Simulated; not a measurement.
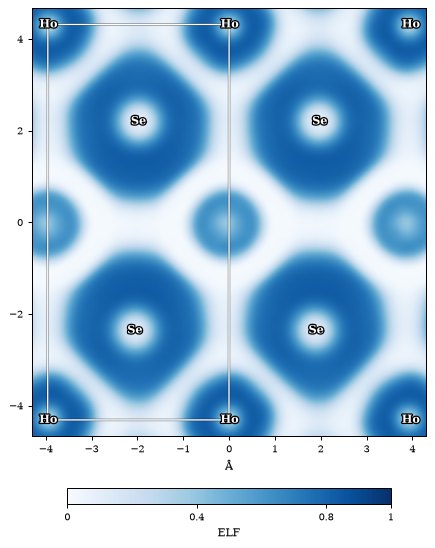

NaHoSe$_{2}$. Electron localisation function on the (011) plane of the conventional cell.

Space group P1; a generated structure, not necessarily the stable one; the SCF solution may not be the lowest one; no Hubbard U on the f states.

Theory: DFT, PAW plane waves, PBE, spin-orbit.

In a PAW calculation such maps are meaningful between the atoms, not at the nuclei.

> Interpret the plot.

The section cuts through Ho and Se sites.
Atoms just off the plane (Na, 0.3 Å away) can leave unmarked features too.
Ho–Se (2.73 Å): the ELF is about 0.35 at the midpoint.
Ho–Se (2.84 Å): the ELF is about 0.35 at the midpoint.
Ho–Se (2.90 Å): the ELF is about 0.35 at the midpoint and 0.15 at its lowest between the atoms (no shared electron pair shows on this line).
The features right at Ho lie inside the PAW spheres, where the map follows smoothed inner orbitals and isn't to be read closely.

> What Bader charges does the calculation give?

Electrons move from Ho and Na towards Se. Bader charges: Ho +1.70, Se −1.27 and Na +0.84 e.

The run behind this (4 atoms in its input) took 4.5 min (wall time) on 2 threads (processor not recorded). The program was a development build.
